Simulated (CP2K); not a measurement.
# Bond angles in 60Al₂O₃–40SiO₂ (mol %) glass

A 60Al₂O₃–40SiO₂ (mol %) glass at 2.88 g/cm³. 84 atoms were held at 4000 K as a melt, then quenched to 300 K at 60 K/ps, with the pair potential of Pedone and co-workers (2006). After that cell and atoms were relaxed with PBE in CP2K.

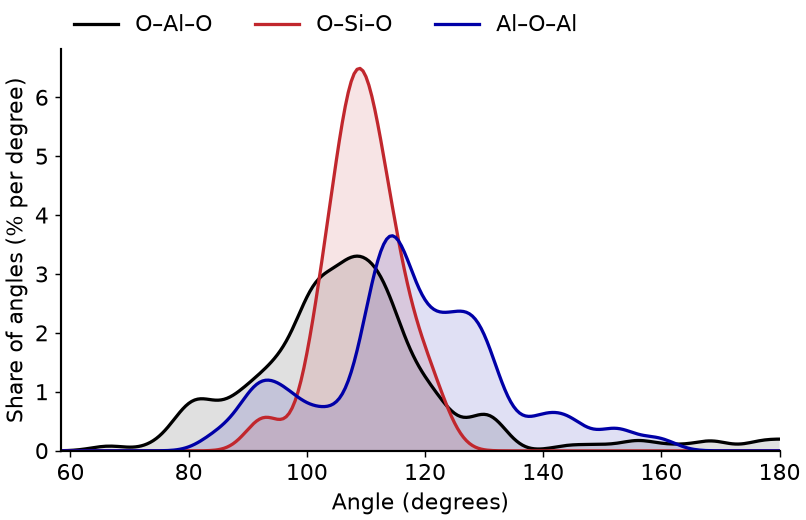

The O–Al–O angles average 107.9° with a standard deviation of 18.0°; 19 of the 24 Al atoms have four neighbours, 4 five and 1 six, counted to 2.4 Å. The O–Si–O angles average 109.4° with a standard deviation of 6.2°; nearly all Si atoms have four neighbours. The Al–O–Al angles average 117.8° with a standard deviation of 15.6°. The curves are smoothed by 3°.

Values given without a source come from calculations.

Run time: 18 min on 4 MPI ranks of Arm Neoverse V2, shared host (CP2K, relaxation, PBE, Al6Si2O13, 84 atoms, k-mesh 1×1×1, basis DZVP-MOLOPT-SR-GTH).
